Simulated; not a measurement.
**Molecular dynamics, with input and output: TaHClOF3 (part 1 of 2)**

TaHClOF3, computed with RKS BHLYP/def2-SVP.

One setting was made poor on purpose. It belongs to a series of runs on one base structure; here: dynamics from the start. Figures and captions count atoms from 1; the log counts them from 0 in places.

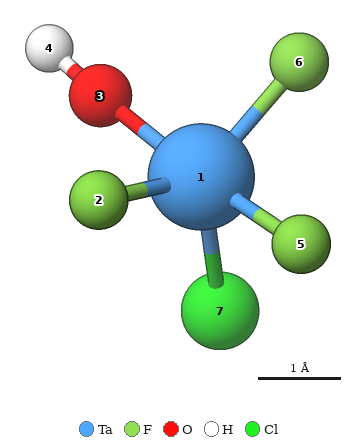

Figure 1. The starting structure (ball-and-stick view, seen at an oblique angle; atoms are numbered from 1 in the order of the input). Sticks mark near contacts.

**Results in brief**

- outcome: finished
- mean temperature over the second half: 1714 K
- trajectory: 40 steps, 80 fs
- ensemble: nvt_nose_hoover
- temperature in the input: 1500.0 K
- time step: 2.0 fs
- potential energy (last step): −24276.4316 eV
- mean-field energy (last step): −24276.4316 eV
- largest force (length of the vector) (last step): 5.202 eV/Å
- hardware: 4 threads of Arm Neoverse V2, 24 GiB of memory available, shared host
- wall time: 74 s (CPU time 4.7 min)
- peak memory: 0.27 GiB

**Remarks**

A deliberately poor setting: time step. So short a trajectory is not equilibrated.

**Input file**
```yaml
crystal:
  periodic: [false, false, false]
  atoms:
    - { symbol: Ta, position_ang: [-0.055449, -0.139787, -0.014275] }
    - { symbol: F, position_ang: [1.803277, -0.241223, -0.012906] }
    - { symbol: O, position_ang: [-0.073205, -0.298576, 1.8452] }
    - { symbol: H, position_ang: [-0.02745, -0.282494, 2.793978] }
    - { symbol: F, position_ang: [0.091678, 0.24156, -1.853238] }
    - { symbol: F, position_ang: [-1.059783, 1.423213, 0.102392] }
    - { symbol: Cl, position_ang: [-1.203768, -2.087694, -0.414052] }
basis:
  gaussian: { orbitals: def2-SVP }
hamiltonian:
  xc: { name: BHLYP }
md:
  timestep: 2.0
  n_steps: 40
  ensemble: nvt_nose_hoover
  temperature: 1500.0
  initial_velocities: maxwell_boltzmann
  seed: 223002
  nose_hoover: { tau: 20.0, chain_length: 3 }
```

Launch command:
```bash
dft run input.yaml --threads 4 --pin off --max-ram 5120MiB --backend cpu --events-out ev --progress --plain --runs-dir out
```

**Output**
```
Engine: dft, aarch64-unknown-linux-gnu
Functional definition: BHLYP
  parameter a = 0.5
  exchange = (1 - a)*b88_x + a*exact_x
  correlation = lyp_c
1131 factors; integrals over basis functions are off by at most 4.2e-4 eV
mean field evaluation 1: about -24267.7668 eV, gradient 7.4e1 eV
mean field evaluation 2: about -24244.7687 eV, gradient 1.4e2 eV
mean field evaluation 4: about -24277.2722 eV, gradient 4.9e0 eV
mean field evaluation 8: about -24277.4598 eV, gradient 7.8e-1 eV
mean field evaluation 16: about -24277.4611 eV, gradient 6.8e-5 eV
mean field -24277.46105545 eV, -892.1802379335 hartree, gradient 8.6e-5 eV, S^2 0.000000; 0 other end points of the search recorded, 0 dependent functions left out
the calculation of the forces begins
reference -24277.46125672 eV, -892.1802453300 hartree; 33, 33 occupied and 78, 78 virtual orbitals, 1131 factors
md step     0: t =     0.00 fs  T =  1500.0 K  F+E_penalty+E_count = -24277.46105545 eV  E_kin = 0.969450 eV  conserved = -24276.49160545 eV  (30 SCF iters)
these checks for a lower state are left out or cut short: starts, cluster_reference, orbital_swaps, neighbouring_geometries, increment
1131 factors; integrals over basis functions are off by at most 4.5e-4 eV
mean field -24277.37392231 eV, -892.1770358496 hartree, gradient 3.4e-5 eV, S^2 0.000000; 0 other end points of the search recorded, 0 dependent functions left out
[... from here on the field's lines of each further geometry are left out, up to the last ...]
md step     1: t =     2.00 fs  T =  1404.4 K  F+E_penalty+E_count = -24277.37392231 eV  E_kin = 0.907682 eV  conserved = -24276.46638489 eV  (34 SCF iters)
md step     2: t =     4.00 fs  T =  1269.5 K  F+E_penalty+E_count = -24277.30686369 eV  E_kin = 0.820450 eV  conserved = -24276.48783877 eV  (35 SCF iters)
md step     3: t =     6.00 fs  T =  1027.5 K  F+E_penalty+E_count = -24277.11140258 eV  E_kin = 0.664052 eV  conserved = -24276.45226511 eV  (35 SCF iters)
md step     4: t =     8.00 fs  T =   834.7 K  F+E_penalty+E_count = -24276.98904329 eV  E_kin = 0.539484 eV  conserved = -24276.46114471 eV  (36 SCF iters)
md step     5: t =    10.00 fs  T =   662.0 K  F+E_penalty+E_count = -24276.86124075 eV  E_kin = 0.427869 eV  conserved = -24276.45486271 eV  (36 SCF iters)
md step     6: t =    12.00 fs  T =   575.6 K  F+E_penalty+E_count = -24276.79710727 eV  E_kin = 0.372009 eV  conserved = -24276.45977659 eV  (35 SCF iters)
md step     7: t =    14.00 fs  T =   599.7 K  F+E_penalty+E_count = -24276.81240492 eV  E_kin = 0.387568 eV  conserved = -24276.47767439 eV  (37 SCF iters)
md step     8: t =    16.00 fs  T =   681.4 K  F+E_penalty+E_count = -24276.81694012 eV  E_kin = 0.440409 eV  conserved = -24276.45562626 eV  (34 SCF iters)
md step     9: t =    18.00 fs  T =   902.5 K  F+E_penalty+E_count = -24276.93980598 eV  E_kin = 0.583285 eV  conserved = -24276.47590133 eV  (36 SCF iters)
md step    10: t =    20.00 fs  T =  1105.7 K  F+E_penalty+E_count = -24276.97501991 eV  E_kin = 0.714593 eV  conserved = -24276.43894160 eV  (35 SCF iters)
md step    11: t =    22.00 fs  T =  1368.7 K  F+E_penalty+E_count = -24277.10323737 eV  E_kin = 0.884601 eV  conserved = -24276.47684712 eV  (34 SCF iters)
md step    12: t =    24.00 fs  T =  1488.1 K  F+E_penalty+E_count = -24277.06580364 eV  E_kin = 0.961756 eV  conserved = -24276.45725712 eV  (34 SCF iters)
md step    13: t =    26.00 fs  T =  1540.0 K  F+E_penalty+E_count = -24277.02579400 eV  E_kin = 0.995270 eV  conserved = -24276.48295801 eV  (34 SCF iters)
md step    14: t =    28.00 fs  T =  1392.8 K  F+E_penalty+E_count = -24276.82001349 eV  E_kin = 0.900181 eV  conserved = -24276.46373735 eV  (34 SCF iters)
md step    15: t =    30.00 fs  T =  1110.6 K  F+E_penalty+E_count = -24276.53836364 eV  E_kin = 0.717761 eV  conserved = -24276.43787745 eV  (33 SCF iters)
md step    16: t =    32.00 fs  T =   864.6 K  F+E_penalty+E_count = -24276.33106898 eV  E_kin = 0.558763 eV  conserved = -24276.44434144 eV  (34 SCF iters)
md step    17: t =    34.00 fs  T =   696.0 K  F+E_penalty+E_count = -24276.14476682 eV  E_kin = 0.449795 eV  conserved = -24276.40832237 eV  (32 SCF iters)
md step    18: t =    36.00 fs  T =   815.4 K  F+E_penalty+E_count = -24276.24628093 eV  E_kin = 0.526972 eV  conserved = -24276.47059479 eV  (34 SCF iters)
md step    19: t =    38.00 fs  T =  1059.6 K  F+E_penalty+E_count = -24276.33260686 eV  E_kin = 0.684843 eV  conserved = -24276.44222777 eV  (34 SCF iters)
md step    20: t =    40.00 fs  T =  1541.9 K  F+E_penalty+E_count = -24276.63713310 eV  E_kin = 0.996509 eV  conserved = -24276.48689756 eV  (34 SCF iters)
md step    21: t =    42.00 fs  T =  1881.5 K  F+E_penalty+E_count = -24276.75042606 eV  E_kin = 1.216001 eV  conserved = -24276.43480361 eV  (35 SCF iters)
md step    22: t =    44.00 fs  T =  2079.6 K  F+E_penalty+E_count = -24276.83334270 eV  E_kin = 1.344047 eV  conserved = -24276.43445654 eV  (34 SCF iters)
md step    23: t =    46.00 fs  T =  2034.3 K  F+E_penalty+E_count = -24276.76699093 eV  E_kin = 1.314773 eV  conserved = -24276.42681638 eV  (35 SCF iters)
md step    24: t =    48.00 fs  T =  1842.7 K  F+E_penalty+E_count = -24276.64479317 eV  E_kin = 1.190931 eV  conserved = -24276.44393336 eV  (36 SCF iters)
md step    25: t =    50.00 fs  T =  1563.0 K  F+E_penalty+E_count = -24276.47833526 eV  E_kin = 1.010177 eV  conserved = -24276.46545196 eV  (36 SCF iters)
md step    26: t =    52.00 fs  T =  1231.1 K  F+E_penalty+E_count = -24276.21972805 eV  E_kin = 0.795654 eV  conserved = -24276.42594171 eV  (37 SCF iters)
md step    27: t =    54.00 fs  T =  1069.7 K  F+E_penalty+E_count = -24276.12612830 eV  E_kin = 0.691378 eV  conserved = -24276.44238267 eV  (37 SCF iters)
md step    28: t =    56.00 fs  T =   956.2 K  F+E_penalty+E_count = -24276.01407239 eV  E_kin = 0.618015 eV  conserved = -24276.41199479 eV  (38 SCF iters)
md step    29: t =    58.00 fs  T =  1058.7 K  F+E_penalty+E_count = -24276.13079637 eV  E_kin = 0.684244 eV  conserved = -24276.47478041 eV  (36 SCF iters)
md step    30: t =    60.00 fs  T =  1191.7 K  F+E_penalty+E_count = -24276.16471827 eV  E_kin = 0.770191 eV  conserved = -24276.44010543 eV  (35 SCF iters)
md step    31: t =    62.00 fs  T =  1582.4 K  F+E_penalty+E_count = -24276.43141184 eV  E_kin = 1.022731 eV  conserved = -24276.47828007 eV  (36 SCF iters)
md step    32: t =    64.00 fs  T =  1914.6 K  F+E_penalty+E_count = -24276.55494588 eV  E_kin = 1.237406 eV  conserved = -24276.41564360 eV  (35 SCF iters)
md step    33: t =    66.00 fs  T =  2283.3 K  F+E_penalty+E_count = -24276.79996485 eV  E_kin = 1.475717 eV  conserved = -24276.44858750 eV  (35 SCF iters)
md step    34: t =    68.00 fs  T =  2444.2 K  F+E_penalty+E_count = -24276.87300365 eV  E_kin = 1.579715 eV  conserved = -24276.43182824 eV  (35 SCF iters)
md step    35: t =    70.00 fs  T =  2510.0 K  F+E_penalty+E_count = -24276.96198610 eV  E_kin = 1.622196 eV  conserved = -24276.47335958 eV  (34 SCF iters)
md step    36: t =    72.00 fs  T =  2309.6 K  F+E_penalty+E_count = -24276.82747078 eV  E_kin = 1.492684 eV  conserved = -24276.44315652 eV  (31 SCF iters)
md step    37: t =    74.00 fs  T =  1982.8 K  F+E_penalty+E_count = -24276.62496758 eV  E_kin = 1.281486 eV  conserved = -24276.41398853 eV  (33 SCF iters)
md step    38: t =    76.00 fs  T =  1683.1 K  F+E_penalty+E_count = -24276.47669156 eV  E_kin = 1.087774 eV  conserved = -24276.41817614 eV  (32 SCF iters)
md step    39: t =    78.00 fs  T =  1428.7 K  F+E_penalty+E_count = -24276.34322647 eV  E_kin = 0.923352 eV  conserved = -24276.41021239 eV  (32 SCF iters)
the calculation of the forces begins
reference -24276.43158983 eV, -892.1424057699 hartree; 33, 33 occupied and 78, 78 virtual orbitals, 1132 factors
1132 factors; integrals over basis functions are off by at most 3.5e-4 eV
mean field evaluation 352: about -24276.4314 eV, gradient 1.7e-3 eV
mean field -24276.43139184 eV, -892.1423984940 hartree, gradient 2.4e-5 eV, S^2 0.000000; 1 other end points of the search recorded, 0 dependent functions left out
the calculation of the forces begins
reference -24276.43158983 eV, -892.1424057699 hartree; 33, 33 occupied and 78, 78 virtual orbitals, 1132 factors
md step    40: t =    80.00 fs  T =  1402.6 K  F+E_penalty+E_count = -24276.43139184 eV  E_kin = 0.906517 eV  conserved = -24276.47886403 eV  (30 SCF iters)
```

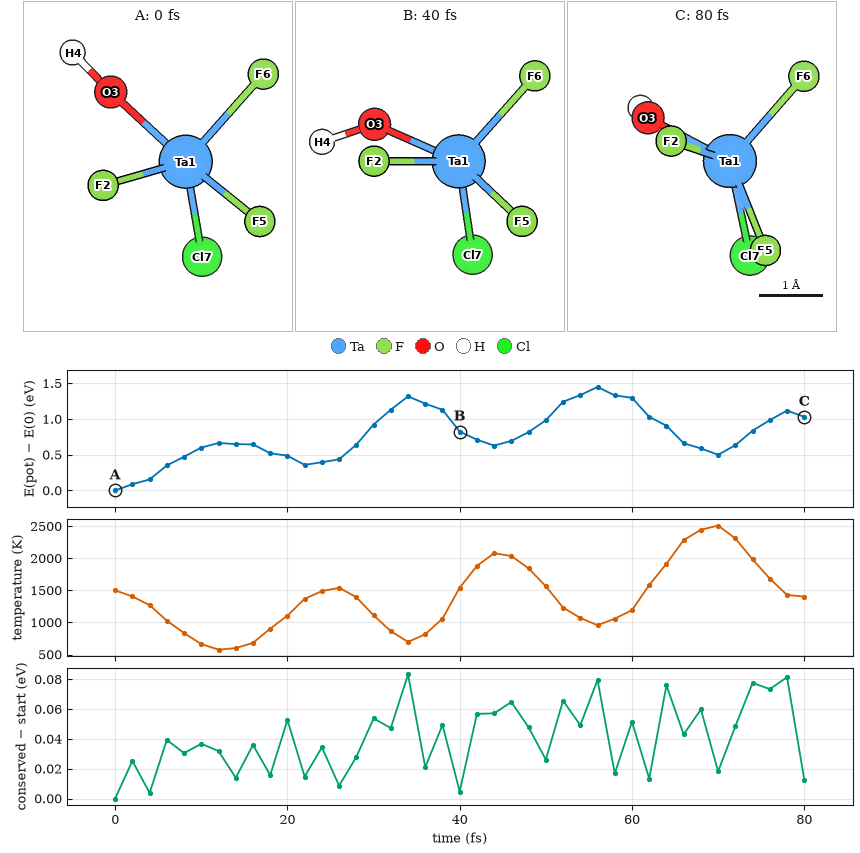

Figure 2. Frames of the molecular dynamics (ball-and-stick, seen at a tilt) above the curves, on which the letters mark them. The trajectory kept here has 41 frames over 80 fs. The temperature starts at 1500 K, ranges from 576 to 2510 K and averages 1714 K over the second half. The potential energy ends 1.030 eV above its first value. The conserved quantity stays within 0.083 eV. After an unweighted best fit of the last frame on the first, the root-mean-square displacement is 0.55 Å.

```
Total energy: -24276.43158983 eV, -892.1424057699 hartree
Atom 0 at    -0.034649    -0.112102    -0.028880 Å, force    -4.055555    -2.040112    -0.117689 eV/Å
Atom 1 at     1.621360     0.450537     0.024823 Å, force     4.905081     1.646360     0.535856 eV/Å
Atom 2 at     0.112333    -0.774486     1.627745 Å, force     0.372607    -1.058525     3.375498 eV/Å
Atom 3 at    -0.469764    -1.213279     2.236223 Å, force     0.101737    -0.439494     0.295206 eV/Å
Atom 4 at     0.323761    -0.359445    -1.763164 Å, force     0.590753    -0.456343    -4.202989 eV/Å
Atom 5 at    -0.989988     1.361751     0.308393 Å, force    -1.651799     2.265090     0.088927 eV/Å
Atom 6 at    -1.445388    -2.003458    -0.404396 Å, force    -0.262825     0.083024     0.025192 eV/Å
Dipole moment:    -0.059632     0.126482     0.489898 e Å
```

**Trajectory as extended XYZ (Å, eV, eV/Å), 41 frames, from step=0 to step=40**
```
7
Properties=species:S:1:pos:R:3:forces:R:3 step=0 time_fs=0.0 energy=-24277.46105 temperature=1500.0
Ta   -0.0554   -0.1398   -0.0143   -0.0001   0.0002  -0.0024
F     1.8033   -0.2412   -0.0129   -0.0004   0.0004  -0.0007
O    -0.0732   -0.2986    1.8452   -0.0018  -0.0020  -0.0003
H    -0.0274   -0.2825    2.7940    0.0010   0.0007   0.0019
F     0.0917    0.2416   -1.8532   -0.0002  -0.0016   0.0017
F    -1.0598    1.4232    0.1024    0.0003   0.0001  -0.0002
Cl   -1.2038   -2.0877   -0.4141    0.0013   0.0022  -0.0001
7
Properties=species:S:1:pos:R:3:forces:R:3 step=1 time_fs=2.0 energy=-24277.37392 temperature=1404.4
Ta   -0.0578   -0.1393   -0.0159    0.7027   0.4069   0.0509
F     1.8292   -0.2357    0.0036   -0.9188   0.0523  -0.0975
O    -0.0678   -0.3325    1.8594    0.0837   0.1859   1.3098
H     0.0005   -0.3286    2.8488   -0.1369  -0.0075  -2.1230
F     0.0929    0.2482   -1.8809   -0.0304  -0.2249   0.8661
F    -1.0654    1.4383    0.0932    0.2739  -0.4815   0.0459
Cl   -1.2064   -2.0882   -0.4028    0.0257   0.0689  -0.0522
7
Properties=species:S:1:pos:R:3:forces:R:3 step=2 time_fs=4.0 energy=-24277.30686 temperature=1269.5
Ta   -0.0601   -0.1387   -0.0176    1.2687   0.7215   0.1552
F     1.8533   -0.2300    0.0200   -1.6907   0.0908  -0.1858
O    -0.0623   -0.3659    1.8767   -0.1145   0.3812  -1.6039
H     0.0231   -0.3751    2.8224    0.0169  -0.0068   0.0292
F     0.0941    0.2543   -1.9067   -0.0602  -0.4180   1.6057
F    -1.0704    1.4524    0.0841    0.5200  -0.9202   0.0958
Cl   -1.2090   -2.0887   -0.3915    0.0598   0.1515  -0.0962
7
Properties=species:S:1:pos:R:3:forces:R:3 step=3 time_fs=6.0 energy=-24277.11140 temperature=1027.5
Ta   -0.0620   -0.1380   -0.0192    1.6955   0.9402   0.2474
F     1.8740   -0.2241    0.0360   -2.2756   0.1181  -0.2726
O    -0.0570   -0.3985    1.8902   -0.4362   0.6347  -4.6069
H     0.0465   -0.4219    2.7971    0.2994  -0.0749   2.4593
F     0.0952    0.2597   -1.9294   -0.0816  -0.5703   2.1723
F    -1.0744    1.4647    0.0752    0.7119  -1.2685   0.1432
Cl   -1.2115   -2.0890   -0.3803    0.0866   0.2208  -0.1427
7
Properties=species:S:1:pos:R:3:forces:R:3 step=4 time_fs=8.0 energy=-24276.98904 temperature=834.7
Ta   -0.0637   -0.1370   -0.0207    2.0018   1.0668   0.2994
F     1.8901   -0.2180    0.0515   -2.6493   0.1382  -0.3651
O    -0.0527   -0.4297    1.8926    0.0224   0.6398  -0.7190
H     0.0814   -0.4717    2.8660   -0.2016   0.0735  -1.7265
F     0.0961    0.2638   -1.9477   -0.0888  -0.6741   2.5326
F    -1.0769    1.4744    0.0665    0.8291  -1.4881   0.1840
Cl   -1.2140   -2.0890   -0.3693    0.0864   0.2439  -0.2054
7
Properties=species:S:1:pos:R:3:forces:R:3 step=5 time_fs=10.0 energy=-24276.86124 temperature=662.0
Ta   -0.0649   -0.1359   -0.0222    2.2055   1.1014   0.3288
F     1.9010   -0.2116    0.0664   -2.8902   0.1525  -0.4460
O    -0.0484   -0.4596    1.8933    0.0674   0.7365  -0.6091
H     0.1089   -0.5191    2.8691   -0.2791   0.1218  -2.0165
F     0.0969    0.2667   -1.9610   -0.0889  -0.7511   2.7756
F    -1.0778    1.4812    0.0582    0.8990  -1.6270   0.2318
Cl   -1.2163   -2.0888   -0.3584    0.0863   0.2660  -0.2646
7
Properties=species:S:1:pos:R:3:forces:R:3 step=6 time_fs=12.0 energy=-24276.79711 temperature=575.6
Ta   -0.0656   -0.1344   -0.0237    2.3151   1.0518   0.3243
F     1.9061   -0.2047    0.0806   -3.0160   0.1624  -0.5141
O    -0.0438   -0.4881    1.8925   -0.6230   1.1586  -4.5727
H     0.1259   -0.5625    2.7945    0.3942  -0.1686   1.8772
F     0.0974    0.2680   -1.9688   -0.0807  -0.8065   2.9176
F    -1.0768    1.4847    0.0502    0.9227  -1.6869   0.2870
Cl   -1.2186   -2.0883   -0.3476    0.0876   0.2893  -0.3193
7
Properties=species:S:1:pos:R:3:forces:R:3 step=7 time_fs=14.0 energy=-24276.81241 temperature=599.7
Ta   -0.0659   -0.1327   -0.0251    2.3397   0.9314   0.2657
F     1.9051   -0.1974    0.0940   -2.9756   0.1713  -0.5822
O    -0.0406   -0.5143    1.8806   -0.4596   1.1808  -3.3148
H     0.1586   -0.6133    2.7909    0.2160  -0.1015   0.7853
F     0.0978    0.2677   -1.9707   -0.0560  -0.8269   2.8963
F    -1.0739    1.4849    0.0426    0.8744  -1.6204   0.3409
Cl   -1.2209   -2.0874   -0.3370    0.0612   0.2654  -0.3912
7
Properties=species:S:1:pos:R:3:forces:R:3 step=8 time_fs=16.0 energy=-24276.81694 temperature=681.4
Ta   -0.0656   -0.1308   -0.0265    2.2803   0.7413   0.1505
F     1.8980   -0.1895    0.1066   -2.7814   0.1806  -0.6461
O    -0.0385   -0.5384    1.8602    0.2411   0.8431   0.0399
H     0.2005   -0.6694    2.8178   -0.4964   0.2835  -2.1932
F     0.0981    0.2657   -1.9668   -0.0166  -0.8171   2.7277
F    -1.0692    1.4817    0.0355    0.7593  -1.4370   0.3972
Cl   -1.2231   -2.0863   -0.3265    0.0138   0.2056  -0.4761
7
Properties=species:S:1:pos:R:3:forces:R:3 step=9 time_fs=18.0 energy=-24276.93981 temperature=902.5
Ta   -0.0649   -0.1286   -0.0279    2.1183   0.4795  -0.0055
F     1.8848   -0.1810    0.1183   -2.4669   0.1894  -0.6939
O    -0.0357   -0.5613    1.8391    0.0012   1.0023  -0.6600
H     0.2247   -0.7165    2.7602   -0.2493   0.1396  -0.9989
F     0.0984    0.2620   -1.9570    0.0337  -0.7893   2.4533
F    -1.0627    1.4754    0.0290    0.5949  -1.1690   0.4631
Cl   -1.2255   -2.0848   -0.3161   -0.0321   0.1476  -0.5580
7
Properties=species:S:1:pos:R:3:forces:R:3 step=10 time_fs=20.0 energy=-24276.97502 temperature=1105.7
Ta   -0.0636   -0.1263   -0.0294    1.8263   0.1595  -0.1929
F     1.8660   -0.1717    0.1290   -1.9948   0.1987  -0.7255
O    -0.0328   -0.5827    1.8156   -1.1319   1.7477  -3.8689
H     0.2401   -0.7602    2.6609    0.9106  -0.6430   2.8600
F     0.0988    0.2564   -1.9418    0.0999  -0.7388   2.0342
F    -1.0547    1.4664    0.0232    0.3733  -0.8028   0.5357
Cl   -1.2279   -2.0832   -0.3060   -0.0835   0.0786  -0.6425
7
Properties=species:S:1:pos:R:3:forces:R:3 step=11 time_fs=22.0 energy=-24277.10324 temperature=1368.7
Ta   -0.0619   -0.1238   -0.0310    1.3817  -0.1905  -0.4373
F     1.8420   -0.1615    0.1388   -1.2710   0.2129  -0.7498
O    -0.0326   -0.6009    1.7813    0.2186   0.7285   1.0477
H     0.2920   -0.8313    2.6690   -0.4220   0.2421  -1.0821
F     0.0994    0.2490   -1.9216    0.1917  -0.6468   1.3703
F    -1.0455    1.4553    0.0181    0.0709  -0.2942   0.6040
Cl   -1.2306   -2.0814   -0.2960   -0.1699  -0.0520  -0.7528
```
